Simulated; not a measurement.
```yaml
crystal:
  periodic: [false, false, false]
  atoms:
    - {symbol: C, position_ang: [-0.736260, 0.764755, -0.152403]}
    - {symbol: Si, position_ang: [0.528094, -0.657924, -0.018819]}
    - {symbol: Na, position_ang: [2.171724, -0.759104, 2.202698]}
    - {symbol: H, position_ang: [-1.324413, 0.695184, -1.071176]}
    - {symbol: H, position_ang: [-0.247650, 1.700899, -0.146923]}
    - {symbol: H, position_ang: [-1.427551, 0.748884, 0.694133]}
    - {symbol: H, position_ang: [1.303288, -0.609636, -1.311422]}
    - {symbol: H, position_ang: [-0.284376, -1.915893, -0.196271]}
basis:
  gaussian: {orbitals: def2-TZVPP}
correlation: {method: ccsd_t}
```

Geometry: moved along internal coordinates away from the minimum.

What structure does this define?

The molecule is CH5NaSi. SMILES: `C[SiH2][Na]`. Among its groups: Si–H bond. Coordination: 1 C tetrahedral; 1 Si tetrahedral.

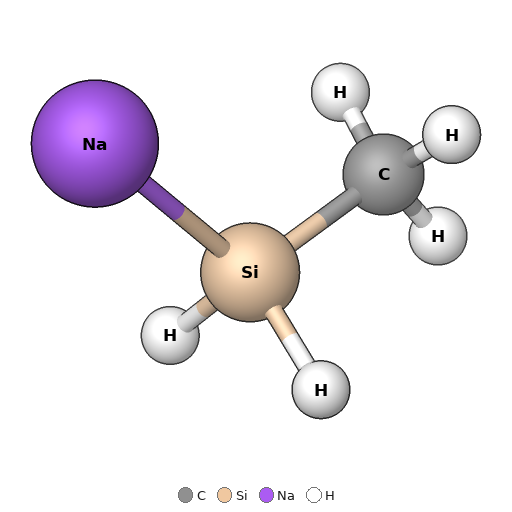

Figure made from data computed with an electronic-structure code.

Timing: the run behind this (8 atoms in its input) needed 45 s of wall time on 2 threads (processor not recorded). The program was a development build.
